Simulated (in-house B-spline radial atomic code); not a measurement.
**Am¹⁵⁺: excited configurations in jj coupling**

Wanted: excitation energies of Am¹⁵⁺ as differences of total energies (ΔSCF).

Program: in-house B-spline radial atomic code version 1. Level of theory: Dirac-Hartree-Fock, average of configuration, Fermi nucleus, basis-set limit. These are calculated values, not measurements, unless marked.

### 1 Starting point

- element: americium (Z = 95)
- charge: +15
- electrons: 80
- configuration: 1s2 2s2 2p6 3s2 3p6 3d10 4s2 4p6 4d10 4f14 5s2 5p6 5d10 6s2
- Hamiltonian: Dirac-Coulomb
- nucleus: Fermi, rms radius 5.905 fm

The run's settings:

```ini
Z = 95
electrons = 80.0
configuration = 1s2 2s2 2p6 3s2 3p6 3d10 4s2 4p6 4d10 4f14 5s2 5p6 5d10 6s2
hamiltonian = dirac
method = hf
spin_polarised = False
nucleus = fermi
rms_radius = 5.9048
mass_number = 243
atomic_mass = 243.061379889
speed_of_light = 137.035999084
```

This reference run was done before. Its total energy is -30421.910947 hartree, and its levels are (the highest eight at most):

```
orbital  occupation  energy (eV)  <r> (bohr)
  4f5/2           6      -760.68      0.3295
  4f7/2           8      -746.92      0.3347
  5s1/2           2      -655.42      0.6232
  5p1/2           2      -580.32      0.6444
  5p3/2           4      -508.21      0.7126
  5d3/2           4      -392.58      0.7692
  5d5/2           6      -381.06      0.7916
  6s1/2           2      -284.94       1.189
```

### 2 Configuration 1s2 2s2 2p6 3s2 3p6 3d10 4s2 4p6 4d10 4f14 5s2 5p6 5d-4 5d+5 6s2 6d+1

In configurations, a minus sign after the shell means j = l − 1/2 and a plus sign j = l + 1/2; the count of electrons follows.

Settings: those of step 1 with these lines changed.

```diff
@@ -2,3 +2,3 @@
 electrons = 80.0
-configuration = 1s2 2s2 2p6 3s2 3p6 3d10 4s2 4p6 4d10 4f14 5s2 5p6 5d10 6s2
+configuration = 1s2 2s2 2p6 3s2 3p6 3d10 4s2 4p6 4d10 4f14 5s2 5p6 5d-4 5d+5 6s2 6d+1
 hamiltonian = dirac
```

From the run's result record (rounded, not every field):

```text
status: converged
iterations: 9
energy [hartree]: {"total": -30415.1853155, "kinetic": 37852.9965129, "nuclear": -78215.4564883, "coulomb": 10429.6204511, "exact_exchange": -482.345791188}
breit [hartree]: {"gaunt": 47.25804, "retardation": -4.963786, "frequency_dependence": -1.174772}
qed [hartree]: {"self_energy": 39.01248, "uehling": -10.21944, "wichmann_kroll": 0.5641519}
total_with_corrections [hartree]: -30344.6701339
orbitals [hartree, bohr; first row names the columns]:
  - ["name", "occ", "eps", "<r>"]
  - ["1s1/2", 2.0, -4637.7838, 0.013016]
  - ["2s1/2", 2.0, -892.7553, 0.053773]
  - ["2p1/2", 2.0, -861.28159, 0.043396]
  - ["2p3/2", 4.0, -695.94035, 0.054004]
  - ["3s1/2", 2.0, -238.92438, 0.14006]
  - ["3p1/2", 2.0, -224.59375, 0.13145]
  - ["3p3/2", 4.0, -185.79135, 0.1504]
  - ["3d3/2", 4.0, -163.3994, 0.12964]
  - ["3d5/2", 6.0, -155.72307, 0.13519]
  - ["4s1/2", 2.0, -71.554508, 0.30327]
  - ["4p1/2", 2.0, -64.980332, 0.30123]
  - ["4p3/2", 4.0, -54.54011, 0.33692]
  - ["4d3/2", 4.0, -44.111414, 0.33226]
  - ["4d5/2", 6.0, -42.185667, 0.34334]
  - ["4f5/2", 6.0, -28.425284, 0.32922]
  - ["4f7/2", 8.0, -27.914046, 0.33431]
  - ["5s1/2", 2.0, -24.468213, 0.62109]
  - ["5p1/2", 2.0, -21.719298, 0.64204]
  - ["5p3/2", 4.0, -18.98802, 0.70897]
  - ["5d3/2", 4.0, -14.774111, 0.76352]
  - ["5d5/2", 5.0, -14.342988, 0.78457]
  - ["6s1/2", 2.0, -10.672128, 1.178]
  - ["6d5/2", 1.0, -7.2336674, 1.5404]
sum_r [bohr^k]: {"-1": 823.5145, "1": 29.74193, "2": 20.29108}
energy_minus_base [hartree]: 6.72563193
energy_minus_base_with_corrections [hartree]: 6.72436576
```

Wall time 2 s (1 thread, shared host).

energy_minus_base is the energy less that of the reference run.

### 3 Run with 1s2 2s2 2p6 3s2 3p6 3d10 4s2 4p6 4d10 4f14 5s2 5p6 5d10 6s1 6g+1

The run's settings:

```ini
Z = 95
electrons = 80.0
configuration = 1s2 2s2 2p6 3s2 3p6 3d10 4s2 4p6 4d10 4f14 5s2 5p6 5d10 6s1 6g+1
hamiltonian = dirac
method = hf
spin_polarised = False
nucleus = fermi
rms_radius = 5.9048
mass_number = 243
atomic_mass = 243.061379889
speed_of_light = 137.035999084
```

Results of the run:

```text
status: converged
iterations: 9
energy [hartree]: {"total": -30415.3708602, "kinetic": 37849.4968108, "nuclear": -78219.9271919, "coulomb": 10438.2830047, "exact_exchange": -483.223483726}
breit [hartree]: {"gaunt": 47.25009, "retardation": -4.963319, "frequency_dependence": -1.175019}
qed [hartree]: {"self_energy": 38.99848, "uehling": -10.21562, "wichmann_kroll": 0.5639533}
total_with_corrections [hartree]: -30344.8738069
orbitals [hartree, bohr; first row names the columns]:
  - ["name", "occ", "eps", "<r>"]
  - ["1s1/2", 2.0, -4637.6828, 0.013016]
  - ["2s1/2", 2.0, -892.62376, 0.053774]
  - ["2p1/2", 2.0, -861.15521, 0.043395]
  - ["2p3/2", 4.0, -695.81584, 0.054004]
  - ["3s1/2", 2.0, -238.79145, 0.14007]
  - ["3p1/2", 2.0, -224.46514, 0.13145]
  - ["3p3/2", 4.0, -185.66505, 0.15041]
  - ["3d3/2", 4.0, -163.26959, 0.12964]
  - ["3d5/2", 6.0, -155.60001, 0.13519]
  - ["4s1/2", 2.0, -71.424252, 0.30333]
  - ["4p1/2", 2.0, -64.85474, 0.30125]
  - ["4p3/2", 4.0, -54.420548, 0.33693]
  - ["4d3/2", 4.0, -43.988024, 0.33231]
  - ["4d5/2", 6.0, -42.076278, 0.34298]
  - ["4f5/2", 6.0, -28.303989, 0.32933]
  - ["4f7/2", 8.0, -27.799775, 0.33453]
  - ["5s1/2", 2.0, -24.386584, 0.62394]
  - ["5p1/2", 2.0, -21.639374, 0.6437]
  - ["5p3/2", 4.0, -18.983993, 0.71103]
  - ["5d3/2", 4.0, -14.728563, 0.76686]
  - ["5d5/2", 6.0, -14.306788, 0.78887]
  - ["6s1/2", 1.0, -10.736422, 1.1797]
  - ["6g9/2", 1.0, -3.921246, 2.3472]
sum_r [bohr^k]: {"-1": 823.5615, "1": 30.21387, "2": 23.28756}
energy_minus_base [hartree]: 6.54008723
energy_minus_base_with_corrections [hartree]: 6.52069272
```

It took 2.1 s on 1 thread, shared host.

### 4 Run with 1s2 2s2 2p6 3s2 3p6 3d10 4s2 4p6 4d-3 4d+6 4f14 5s2 5p6 5d10 5f-1 6s2

The run's settings:

```ini
Z = 95
electrons = 80.0
configuration = 1s2 2s2 2p6 3s2 3p6 3d10 4s2 4p6 4d-3 4d+6 4f14 5s2 5p6 5d10 5f-1 6s2
hamiltonian = dirac
method = hf
spin_polarised = False
nucleus = fermi
rms_radius = 5.9048
mass_number = 243
atomic_mass = 243.061379889
speed_of_light = 137.035999084
```

Results of the run:

```text
status: converged
iterations: 9
energy [hartree]: {"total": -30388.2659566, "kinetic": 37823.7772022, "nuclear": -78127.8763657, "coulomb": 10395.1937275, "exact_exchange": -479.360520588}
breit [hartree]: {"gaunt": 47.18855, "retardation": -4.956627, "frequency_dependence": -1.176021}
qed [hartree]: {"self_energy": 39.01958, "uehling": -10.22077, "wichmann_kroll": 0.5642248}
total_with_corrections [hartree]: -30317.8085061
orbitals [hartree, bohr; first row names the columns]:
  - ["name", "occ", "eps", "<r>"]
  - ["1s1/2", 2.0, -4638.7302, 0.013016]
  - ["2s1/2", 2.0, -893.64779, 0.053769]
  - ["2p1/2", 2.0, -862.15683, 0.04339]
  - ["2p3/2", 4.0, -696.85121, 0.053999]
  - ["3s1/2", 2.0, -239.61262, 0.14002]
  - ["3p1/2", 2.0, -225.28816, 0.13141]
  - ["3p3/2", 4.0, -186.46999, 0.15034]
  - ["3d3/2", 4.0, -164.05658, 0.12973]
  - ["3d5/2", 6.0, -156.44198, 0.13511]
  - ["4s1/2", 2.0, -71.940691, 0.30262]
  - ["4p1/2", 2.0, -65.205, 0.30048]
  - ["4p3/2", 4.0, -54.899731, 0.33586]
  - ["4d3/2", 3.0, -44.482742, 0.33269]
  - ["4d5/2", 6.0, -42.578257, 0.34132]
  - ["4f5/2", 6.0, -28.725478, 0.32666]
  - ["4f7/2", 8.0, -28.330338, 0.33173]
  - ["5s1/2", 2.0, -24.484961, 0.61828]
  - ["5p1/2", 2.0, -21.7104, 0.63908]
  - ["5p3/2", 4.0, -18.986261, 0.70567]
  - ["5d3/2", 4.0, -14.728178, 0.75898]
  - ["5d5/2", 6.0, -14.254185, 0.78135]
  - ["5f5/2", 1.0, -9.6788252, 0.91642]
  - ["6s1/2", 2.0, -10.57127, 1.1793]
sum_r [bohr^k]: {"-1": 822.5926, "1": 29.45594, "2": 19.05226}
energy_minus_base [hartree]: 33.6449908
energy_minus_base_with_corrections [hartree]: 33.5859936
```

It took 1.9 s on 1 thread, shared host.

### 5 Run with 1s2 2s2 2p6 3s2 3p6 3d10 4s2 4p6 4d10 4f14 5s2 5p6 5d10 6s1 7f-1

The run's settings:

```ini
Z = 95
electrons = 80.0
configuration = 1s2 2s2 2p6 3s2 3p6 3d10 4s2 4p6 4d10 4f14 5s2 5p6 5d10 6s1 7f-1
hamiltonian = dirac
method = hf
spin_polarised = False
nucleus = fermi
rms_radius = 5.9048
mass_number = 243
atomic_mass = 243.061379889
speed_of_light = 137.035999084
```

Results of the run:

```text
status: converged
iterations: 9
energy [hartree]: {"total": -30415.1861472, "kinetic": 37849.3457133, "nuclear": -78212.410907, "coulomb": 10431.0859884, "exact_exchange": -483.206941972}
breit [hartree]: {"gaunt": 47.25151, "retardation": -4.963493, "frequency_dependence": -1.17501}
qed [hartree]: {"self_energy": 38.99842, "uehling": -10.21561, "wichmann_kroll": 0.5639531}
total_with_corrections [hartree]: -30344.6878857
orbitals [hartree, bohr; first row names the columns]:
  - ["name", "occ", "eps", "<r>"]
  - ["1s1/2", 2.0, -4637.7618, 0.013016]
  - ["2s1/2", 2.0, -892.70268, 0.053774]
  - ["2p1/2", 2.0, -861.23412, 0.043395]
  - ["2p3/2", 4.0, -695.89475, 0.054004]
  - ["3s1/2", 2.0, -238.87407, 0.14007]
  - ["3p1/2", 2.0, -224.54802, 0.13146]
  - ["3p3/2", 4.0, -185.74823, 0.15041]
  - ["3d3/2", 4.0, -163.35324, 0.12964]
  - ["3d5/2", 6.0, -155.68178, 0.13519]
  - ["4s1/2", 2.0, -71.519276, 0.30335]
  - ["4p1/2", 2.0, -64.950049, 0.30127]
  - ["4p3/2", 4.0, -54.516977, 0.33695]
  - ["4d3/2", 4.0, -44.085223, 0.33235]
  - ["4d5/2", 6.0, -42.172159, 0.343]
  - ["4f5/2", 6.0, -28.401801, 0.32938]
  - ["4f7/2", 8.0, -27.893138, 0.33456]
  - ["5s1/2", 2.0, -24.488527, 0.62382]
  - ["5p1/2", 2.0, -21.743525, 0.64352]
  - ["5p3/2", 4.0, -19.081755, 0.71072]
  - ["5d3/2", 4.0, -14.829343, 0.76615]
  - ["5d5/2", 6.0, -14.399101, 0.78824]
  - ["6s1/2", 1.0, -10.814962, 1.178]
  - ["7f5/2", 1.0, -3.7356873, 2.8736]
sum_r [bohr^k]: {"-1": 823.4823, "1": 30.73123, "2": 26.17252}
energy_minus_base [hartree]: 6.72480025
energy_minus_base_with_corrections [hartree]: 6.70661395
```

Wall time 2 s (1 thread, shared host).

### 6 1s2 2s2 2p6 3s2 3p6 3d10 4s2 4p6 4d10 4f14 5s2 5p-1 5p+4 5d10 6s2 7f-1

The run's settings:

```ini
Z = 95
electrons = 80.0
configuration = 1s2 2s2 2p6 3s2 3p6 3d10 4s2 4p6 4d10 4f14 5s2 5p-1 5p+4 5d10 6s2 7f-1
hamiltonian = dirac
method = hf
spin_polarised = False
nucleus = fermi
rms_radius = 5.9048
mass_number = 243
atomic_mass = 243.061379889
speed_of_light = 137.035999084
```

Results of the run:

```text
status: converged
iterations: 9
energy [hartree]: {"total": -30404.4251948, "kinetic": 37833.5526877, "nuclear": -78149.8493853, "coulomb": 10393.1911462, "exact_exchange": -481.319643443}
breit [hartree]: {"gaunt": 47.20978, "retardation": -4.959313, "frequency_dependence": -1.176404}
qed [hartree]: {"self_energy": 39.00773, "uehling": -10.21776, "wichmann_kroll": 0.564036}
total_with_corrections [hartree]: -30333.958583
orbitals [hartree, bohr; first row names the columns]:
  - ["name", "occ", "eps", "<r>"]
  - ["1s1/2", 2.0, -4638.4228, 0.013016]
  - ["2s1/2", 2.0, -893.2906, 0.053772]
  - ["2p1/2", 2.0, -861.80822, 0.043395]
  - ["2p3/2", 4.0, -696.48041, 0.054003]
  - ["3s1/2", 2.0, -239.41888, 0.14006]
  - ["3p1/2", 2.0, -225.06829, 0.13147]
  - ["3p3/2", 4.0, -186.28817, 0.1504]
  - ["3d3/2", 4.0, -163.89159, 0.12963]
  - ["3d5/2", 6.0, -156.22511, 0.13518]
  - ["4s1/2", 2.0, -72.024451, 0.3032]
  - ["4p1/2", 2.0, -65.411017, 0.30153]
  - ["4p3/2", 4.0, -55.012162, 0.33673]
  - ["4d3/2", 4.0, -44.565798, 0.33193]
  - ["4d5/2", 6.0, -42.666476, 0.34268]
  - ["4f5/2", 6.0, -28.888804, 0.32872]
  - ["4f7/2", 8.0, -28.388034, 0.33401]
  - ["5s1/2", 2.0, -24.757134, 0.62023]
  - ["5p1/2", 1.0, -22.14654, 0.63998]
  - ["5p3/2", 4.0, -19.376967, 0.7074]
  - ["5d3/2", 4.0, -15.020665, 0.76238]
  - ["5d5/2", 6.0, -14.679037, 0.78178]
  - ["6s1/2", 2.0, -10.919248, 1.1692]
  - ["7f5/2", 1.0, -3.7620553, 2.8526]
sum_r [bohr^k]: {"-1": 822.8239, "1": 31.13641, "2": 26.91933}
energy_minus_base [hartree]: 17.4857526
energy_minus_base_with_corrections [hartree]: 17.4359167
```

Run time: 2 s. Hardware: 1 thread, shared host.

### 7 The excitation energies

| net move | configuration | energy above the reference (eV) | with Breit, QED, recoil (eV) | largest <r> (bohr) |
| --- | --- | --- | --- | --- |
| 6s → 6g9/2 | 1s2 2s2 2p6 3s2 3p6 3d10 4s2 4p6 4d10 4f14 5s2 5p6 5d10 6s1 6g+1 | 177.96 | 177.44 | 2.35 |
| 6s → 7f5/2 | 1s2 2s2 2p6 3s2 3p6 3d10 4s2 4p6 4d10 4f14 5s2 5p6 5d10 6s1 7f-1 | 182.99 | 182.50 | 2.87 |
| 5d5/2 → 6d5/2 | 1s2 2s2 2p6 3s2 3p6 3d10 4s2 4p6 4d10 4f14 5s2 5p6 5d-4 5d+5 6s2 6d+1 | 183.01 | 182.98 | 1.54 |
| 5p1/2 → 7f5/2 | 1s2 2s2 2p6 3s2 3p6 3d10 4s2 4p6 4d10 4f14 5s2 5p-1 5p+4 5d10 6s2 7f-1 | 475.81 | 474.46 | 2.85 |
| 4d3/2 → 5f5/2 | 1s2 2s2 2p6 3s2 3p6 3d10 4s2 4p6 4d-3 4d+6 4f14 5s2 5p6 5d10 5f-1 6s2 | 915.53 | 913.92 | 1.18 |

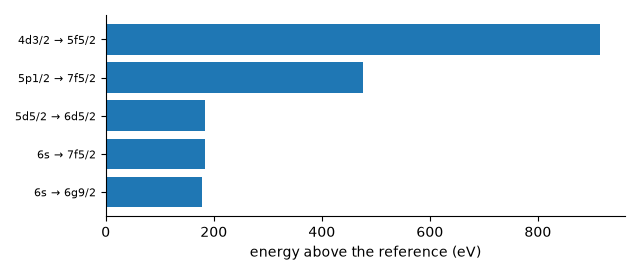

Energy of each configuration above the reference.

What this shows: The lowest of them is 6s → 6g9/2 at 177.96 eV and the highest 4d3/2 → 5f5/2 at 915.53 eV. Koopmans' estimate of the ionisation threshold is 284.94 eV; 2 configurations exceed it by over 2 % and could autoionise. Two partly filled shells share a symmetry and can mix in the average, which may lower the energy, for: 5d5/2 → 6d5/2. These are averages over configurations, without correlation, not spectroscopic levels.
